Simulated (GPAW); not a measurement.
# 1T-CaBr2 monolayer: work function by functional and basis, part 2 of 2

Aim: the work function of both faces of 1T-CaBr2 monolayer, and its spread over functionals and bases. Where a layer proves gapped, the work function hangs on where the smearing puts the Fermi level, and the band edges take its place.

GPAW 26.7.0; GPAW, PAW setups; layer in a repeated cell with vacuum, relaxation of atoms and in-plane cell (the session's first sound run).

So far, upper work function (eV): step 3 (plane waves, PBE) 5.05; step 5 (GPAW, PAW setups) 5.12; step 6 (RPBE) 4.96; step 7 (revPBE) 4.96; step 8 (LDA) 5.30.

## (9) Real-space grid: mode = "fd"

Level of this step: GPAW, PAW setups; slab in vacuum (GPAW).

A real-space grid is a second complete basis, so it checks the plane-wave result.

Contents of run.py:

```python
import json
import numpy as np
from ase import Atoms
from gpaw import GPAW

slab = Atoms(
    ['Br', 'Ca', 'Br'],
    positions=[
        [2.14906, 1.24076, 8.00000],
        [-0.00000, 0.00000, 9.56162],
        [-0.00000, 2.48152, 11.12324]],
    cell=[[4.29812, -0.0, 0.0], [-2.14906, 3.72228, 0.0], [0.0, 0.0, 19.1232]],
    pbc=[True, True, False])

slab.calc = GPAW(mode='fd', h=0.18, xc='PBE', kpts={'size': (9, 9, 1), 'gamma': True},
                 occupations={'name': 'fermi-dirac', 'width': 0.05}, nbands='160%',
                 convergence={'density': 1e-05}, maxiter=200,
                 poissonsolver={'dipolelayer': 'xy'},
                 symmetry={'tolerance': 1e-3}, txt='slab.txt')
result = {}
energy = slab.get_potential_energy()
fermi = slab.calc.get_fermi_level()
v = slab.calc.get_electrostatic_potential().mean((0, 1)) - fermi
n = slab.calc.get_pseudo_density().mean((0, 1))
L = slab.cell[2, 2]
z = np.arange(len(v)) * L / len(v)
low, high = slab.positions[:, 2].min(), slab.positions[:, 2].max()
below, above = np.interp([low - 5.8, high + 5.8], z, v)
slopes = [np.interp(x, z, np.gradient(v, z)) for x in (low - 5.8, high + 5.8)]
eps = np.array([[slab.calc.get_eigenvalues(k, s) for k in range(len(slab.calc.get_ibz_k_points()))]
                for s in range(slab.calc.get_number_of_spins())]) - fermi
top, bottom = eps[eps < 0].max(), eps[eps > 0].min()
dipole = slab.get_dipole_moment()[2]
print(f'energy {energy:.4f} eV, Fermi level {fermi:.4f} eV, dipole {dipole:.5f} e A')
print(f'potential 5.8 A off the faces, from the Fermi level: lower {below:.4f} eV, upper {above:.4f} eV')
print(f'slope of the potential there: lower {slopes[0]:.5f}, upper {slopes[1]:.5f} eV/A')
print(f'nearest levels on the mesh: {top:.4f} and {bottom:.4f} eV')
print('magnetic moment', round(slab.get_magnetic_moment(), 3))
result.update(energy=energy, fermi=fermi, dipole=dipole, below=below, above=above, slopes=slopes, edges=[top, bottom],
              z=z.tolist(), v=v.tolist(), n=n.tolist(), positions=slab.positions.tolist(),
              forces=slab.get_forces(apply_constraint=False).tolist(), moments=slab.get_magnetic_moments().tolist())
json.dump(result, open('result.json', 'w'))
```

Started as:

```sh
$ OMP_NUM_THREADS=1 OPENBLAS_NUM_THREADS=1 python run.py
```

What it wrote:

```text
energy -11.4835 eV, Fermi level -5.1033 eV, dipole 0.00045 e A
potential 5.8 A off the faces, from the Fermi level: lower 5.1058 eV, upper 5.1007 eV
slope of the potential there: lower -0.00000, upper 0.00000 eV/A
nearest levels on the mesh: -2.5041 and 2.5259 eV
magnetic moment 0.0
```

Wall time 61 s (1 thread of Intel Xeon Platinum 8488C (Sapphire Rapids), shared host); peak memory 0.46 GiB.

Numbers from this step:

| Property | Result |
| --- | --- |
| dipole along the normal | 4.50e-4 e·Å |
| levels nearest the Fermi level on the mesh | -2.504, 2.526 eV from the Fermi level |
| upper work function | 5.101 eV |
| lower work function | 5.106 eV |
| upper ionisation energy | 7.605 eV |

The electrostatic potential energy of an electron (without an applied field's), less the Fermi level, planar mean by z:

```
z (Å)  electrostatic potential energy of an electron (without an applied field's), less the Fermi level, planar mean (eV)
    0                                                                                                                5.10
    2                                                                                                                5.11
    4                                                                                                                5.11
    6                                                                                                                5.04
    8                                                                                                               -9.13
   10                                                                                                               -4.75
   12                                                                                                                2.83
   14                                                                                                                5.10
   16                                                                                                                5.10
   18                                                                                                                5.10
```

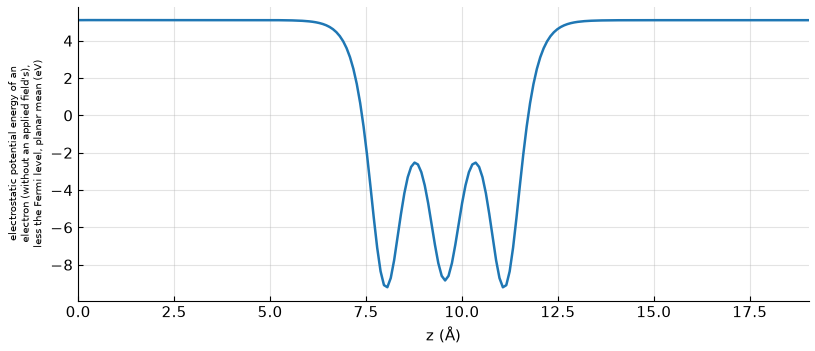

Electrostatic potential energy of an electron (without an applied field's), less the Fermi level, planar mean, plotted against z.

The highest filled level lies 2.50 eV under the Fermi level, so the ionisation energy from the upper face is 5.101 + 2.50 = 7.605 eV, against 7.605 eV in the base run.

## (10) Atomic orbitals: mode = "lcao"

Atom-centred orbitals end a few angstrom from the surface, which tests how much the density's tail matters.

run.py, as its differences from that of step 9:

```diff
@@ -14,4 +14,4 @@
 
-slab.calc = GPAW(mode='fd', h=0.18, xc='PBE', kpts={'size': (9, 9, 1), 'gamma': True},
-                 occupations={'name': 'fermi-dirac', 'width': 0.05}, nbands='160%',
+slab.calc = GPAW(mode='lcao', basis='dzp', h=0.18, xc='PBE', kpts={'size': (9, 9, 1), 'gamma': True},
+                 occupations={'name': 'fermi-dirac', 'width': 0.05}, nbands='120%',
                  convergence={'density': 1e-05}, maxiter=200,
```

What it wrote:

```text
energy -10.9193 eV, Fermi level -5.1212 eV, dipole 0.00045 e A
potential 5.8 A off the faces, from the Fermi level: lower 5.1237 eV, upper 5.1186 eV
slope of the potential there: lower -0.00000, upper -0.00000 eV/A
nearest levels on the mesh: -2.5083 and 2.5053 eV
magnetic moment 0.0
```

It took 41 s on 1 thread; peak memory 0.28 GiB.

Numbers from this step:

* levels nearest the Fermi level on the mesh: -2.508, 2.505 eV from the Fermi level
* upper work function: 5.119 eV
* lower work function: 5.124 eV
* upper ionisation energy: 7.627 eV

Electrostatic potential energy of an electron (without an applied field's), less the Fermi level, planar mean against z:

```csv
z (Å),"electrostatic potential energy of an electron (without an applied field's), less the Fermi level, planar mean (eV)"
0,5.12
1,5.12
2,5.12
3,5.12
4,5.12
5,5.12
6,5.09
7,3.64
8,-9.18
9,-3.68
10,-4.92
11,-8.90
12,2.90
13,5.06
14,5.12
15,5.12
16,5.12
17,5.12
18,5.12
19,5.12
```

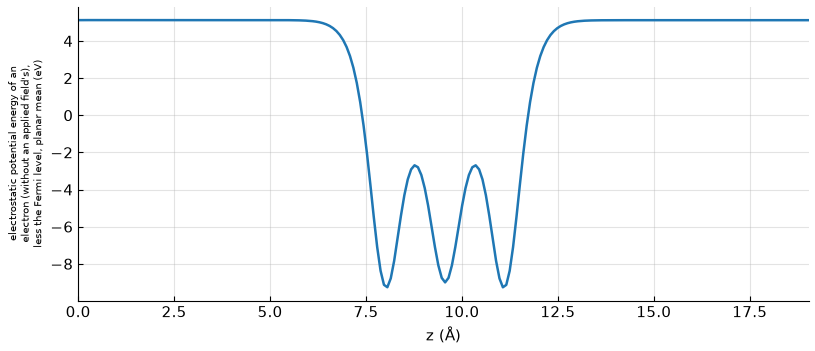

Electrostatic potential energy of an electron (without an applied field's), less the Fermi level, planar mean against z.

The highest filled level lies 2.51 eV under the Fermi level, so the ionisation energy from the upper face is 5.119 + 2.51 = 7.627 eV, against 7.605 eV in the base run.

## (11) Cost and result by level

Times are for 1 thread of Intel Xeon Platinum 8488C (Sapphire Rapids), shared host. The series side by side:

| no. | run | upper ionisation energy (eV) | time | memory (GiB) |
| --- | --- | --- | --- | --- |
| 1 | pw | 7.605 | 13 s | 0.21 |
| 2 | vdW DF2 | 7.916 | 23 s | 0.4 |
| 3 | optPBE vdW | 7.800 | 24 s | 0.4 |
| 4 | RPBE | 7.544 | 14 s | 0.21 |
| 5 | revPBE | 7.533 | 14 s | 0.21 |
| 6 | LDA | 7.798 | 13 s | 0.2 |
| 7 | fd | 7.605 | 61 s | 0.46 |
| 8 | lcao | 7.627 | 41 s | 0.28 |

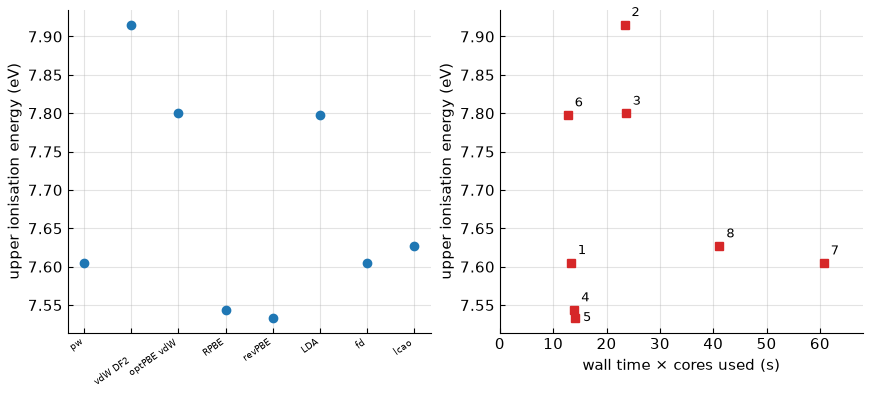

The series as plots; the last panel sets the first result against cost, with the runs numbered as in the table.

## (12) Side by side

Results and costs are gathered.

This step: comparison of work functions, dipole and cost (GPAW 26.7.0).

Ladder, by row:

```csv
step,code,"work function, upper (eV)","work function, lower (eV)",dipole (e Å),wall time (s),peak memory (GiB),threads
pw,GPAW,5.055,5.06,4.23e-4,13.33,0.21,1
vdW-DF2,GPAW,5.154,5.159,4.24e-4,23.37,0.4,1
optPBE-vdW,GPAW,5.121,5.126,4.23e-4,23.6,0.4,1
RPBE,GPAW,4.956,4.961,4.23e-4,13.96,0.21,1
revPBE,GPAW,4.96,4.966,4.23e-4,14.03,0.21,1
LDA,GPAW,5.304,5.309,4.23e-4,12.73,0.2,1
fd,GPAW,5.101,5.106,4.50e-4,60.73,0.46,1
lcao,GPAW,5.119,5.124,4.50e-4,41.16,0.28,1
```

## (13) Summary of results

| Property | Result |
| --- | --- |
| work function, upper and lower face (Fermi level placed in the gap by the smearing) | 5.055 and 5.060 eV |
| ionisation energy from the upper face (highest filled level on the mesh) | 7.61 eV |
| electron affinity from the upper face (lowest empty Kohn-Sham level on the mesh) | 2.57 eV |
| dipole along the normal | 4.2e-4 e Å |

In words: With plane waves and PBE the ionisation energy from the upper face is 7.61 eV and the Kohn-Sham electron affinity 2.57 eV. The levels nearest the Fermi level on the mesh lie 5.04 eV apart, so the slab is gapped there: the smearing puts the Fermi level inside the gap, and from either face the ionisation energy is the work function plus 2.6 eV. Both are Kohn-Sham levels on the mesh, and semilocal gaps are too small, so the affinity tends to come out too large and the ionisation energy too small. Work functions of a gapped slab move with the place of the Fermi level in the gap; over the runs without a planted fault the highest filled level on the mesh lies 7.53 (revPBE) to 7.92 eV (vdW-DF2) under the upper vacuum level. The small printed dipole stands for a step of -4.8 meV from the lower to the upper face, and the probes find -5.1 meV; values this small are near the numerical noise of both. The layer's cell and atoms come from the relaxation; spin-orbit coupling and temperature are left out.

[Logs are printed without paths, hosts, clocks, repeated set-up lines and the standing remarks that a program may print on its own settings, such as how far it seeks lower states.]

[Hosts, paths, dates, database ids (printed as entryN), source tags and the programs' standing remarks are cut or masked in the printed files.]
